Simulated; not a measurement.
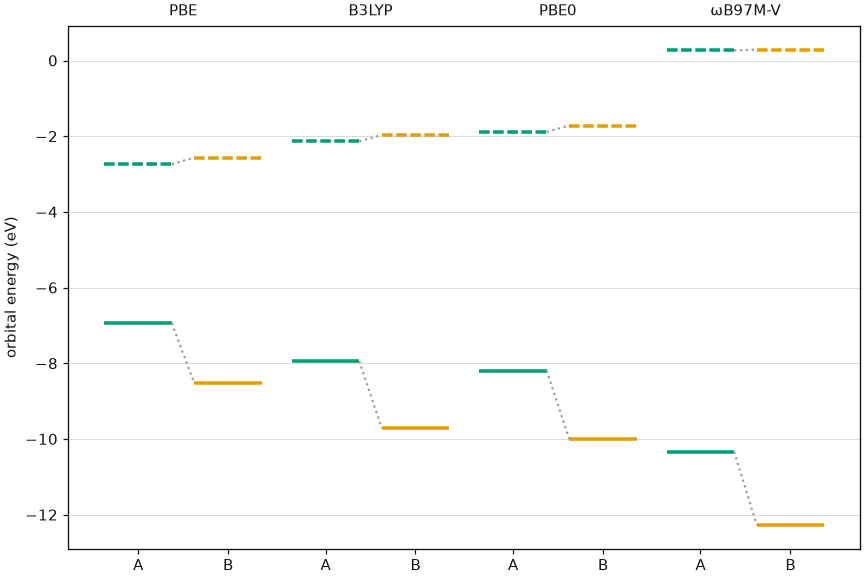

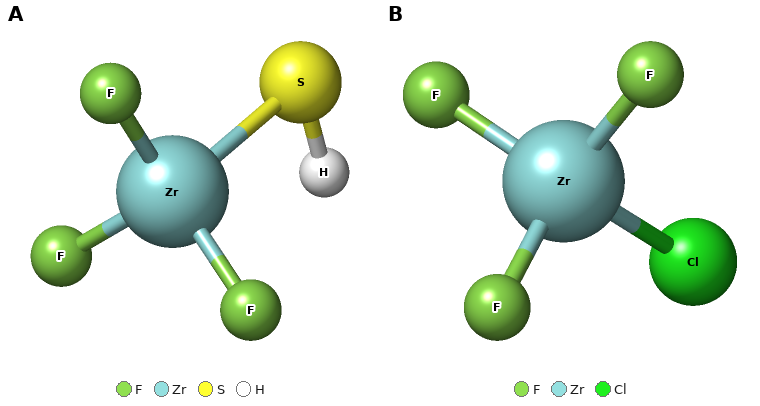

One change: A, ZrHSF₃ (SMILES [F][Zr]([F])([F])[SH]), becomes B, ZrClF₃ (SMILES [F][Zr]([F])([F])[Cl]). SH on Zr is replaced by Cl. HOMO (solid) and LUMO (dashed) computed in def2-TZVPP at PBE0-D4/def2-TZVP geometries, both minima by their frequencies, gas phase. Empty levels above zero depend strongly on the basis.

**What does the change do to HOMO and LUMO?**

PBE: the HOMO falls by 1.59 eV, the LUMO rises by 0.17 eV, and the separation goes from 4.20 to 5.96 eV. B3LYP: the HOMO falls by 1.78 eV, the LUMO rises by 0.16 eV, and the separation goes from 5.81 to 7.75 eV. PBE0: the HOMO falls by 1.81 eV, the LUMO rises by 0.17 eV, and the separation goes from 6.31 to 8.28 eV. ωB97M-V: the HOMO falls by 1.93 eV, the LUMO rises by 0.02 eV, and the separation goes from 10.60 to 12.56 eV.

**Do the functionals agree on the effect?**

They agree on the direction for both levels; the HOMO shift lies between −1.93 and −1.59 eV and the LUMO shift between 0.02 and 0.17 eV, while the separations themselves differ by up to 6.6 eV between functionals.

Note: core potentials past krypton.
